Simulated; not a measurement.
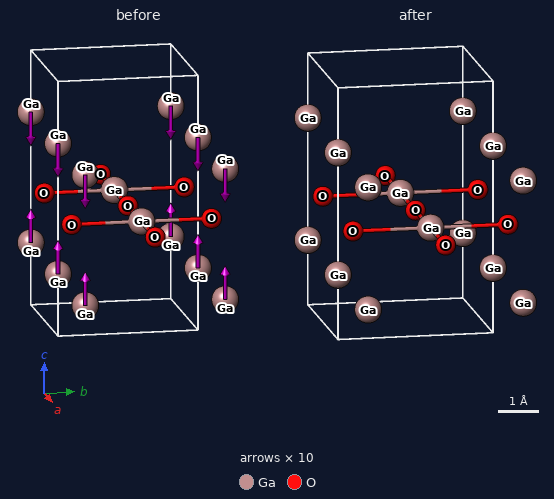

The structure of a crystal of Ga3O2 (a generated structure, set up in P4/mmm) (coarse preliminary run) before (left) and after (right) a relaxation, at one scale. The purple arrows give the displacements (the part carried along by the change of the cell is left out), magnified 10 times.

The picture is a ball-and-stick view of the cell of the calculation, repeated 2 × 1 × 1 with one cell outlined, seen slightly off an axis.

Method: DFT PBE, scalar-relativistic, plane waves, PAW. (plane-wave cutoff 420 eV; k-point mesh 6 × 6 × 4; occupations gaussian; smearing width 0.1 eV; no spin polarisation; cell and atoms relaxed; force threshold 0.04 eV/Å; at most 70 steps)

> Summarise the run.

After 8 accepted moves (13 points after the start) the energy has fallen by 151 meV per atom. The largest force component goes from 1.3 to 0.00026 eV/Å. The pressure goes from 13.64 to 0.05 GPa. The line search rejected the trial steps at points 5, 9, 11 of the run, counted from 0. The SCF was repeated twice at an unchanged geometry on a basis and grid sized afresh for the cell, which shifted the energy by 17.7 meV per atom at most. The largest moves relative to the cell, 0.089 Å, are those of Ga atoms. O stays in place. The drawn cell changes as follows: a = b 3.618 → 4.009 Å (+10.8 %), c 6.633 → 6.555 Å (−1.2 %); the volume changes by +21.3 %. Among the contacts that change: Ga–O 1.809 → 2.004 Å. The space group stays P4/mmm (No. 123). Cost: 2.2 min on 1 thread of Intel(R) Xeon(R) Platinum 8259CL CPU @ 2.50GHz (Skylake/Cascade Lake), on a shared host, peak memory 0.45 GiB.
